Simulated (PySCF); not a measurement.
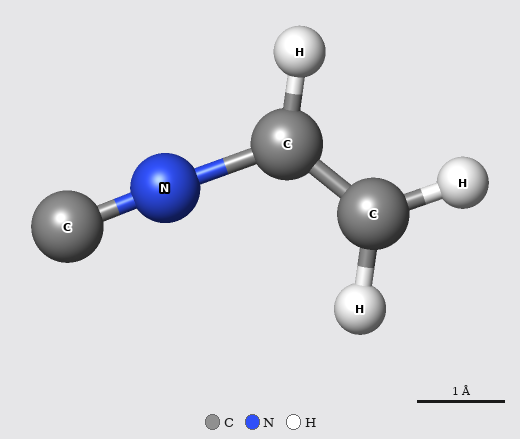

Starting structure of C₃H₃N. The picture is a ball-and-stick view, seen face on.

The start comes from MMFF94s. Its atoms were then displaced at random by about 0.03 Å.

The calculation used PySCF, PBE0-D3(BJ)/def2-SVP geometry optimisation, gas phase.

```xyz
7

C     0.3412   -0.3518    2.5301
N     0.1922    0.0482    1.3923
C     0.0636    0.4898   -0.0262
C    -0.1248   -0.3584   -0.9718
H     0.3433    1.5121   -0.2597
H    -0.3006   -0.0346   -2.0039
H    -0.4230   -1.4073   -0.7294
```

Question: Predict the outcome.

Answer: After 8 geometry steps the energy has fallen by 50.1 kJ/mol. C1 moves most after the best rigid fit: 0.12 Å. Largest moves by element: C 0.12 Å, H 0.11 Å, N 0.07 Å. Near-neighbour distances that change, for instance: N2–C3 1.491 → 1.372 Å, C3–C4 1.284 → 1.335 Å, C1–N2 1.215 → 1.177 Å, C4–H7 1.117 → 1.092 Å. Among the angles between lasting bonds that change: N2–C3–H5 117.5° → 114.5°, H6–C4–H7 116.0° → 118.8°, N2–C3–C4 121.2° → 123.4°.

Final geometry:

```xyz
7

C     0.3226   -0.2462    2.4687
N     0.2229    0.0478    1.3334
C     0.1199    0.4411    0.0228
C    -0.2107   -0.3890   -0.9691
H     0.3313    1.5010   -0.1504
H    -0.2750   -0.0120   -1.9906
H    -0.4191   -1.4447   -0.7833
```

The end point in the same view:

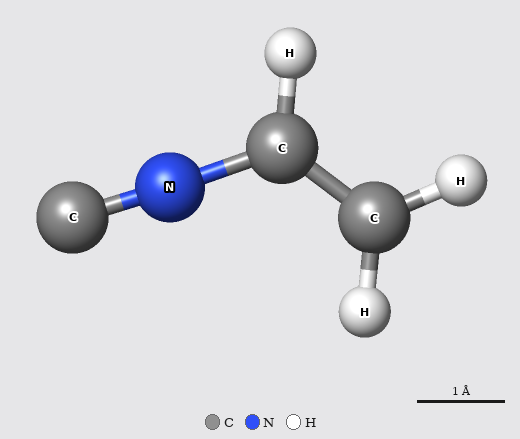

Cost: the PBE0-D3(BJ)/def2-SVP geometry optimisation behind this (7 atoms in its input) took 8.1 s of wall time on one thread of Intel Xeon 6975P-C, with a peak memory of 0.31 GiB. The host was shared with other jobs, which can slow a run.
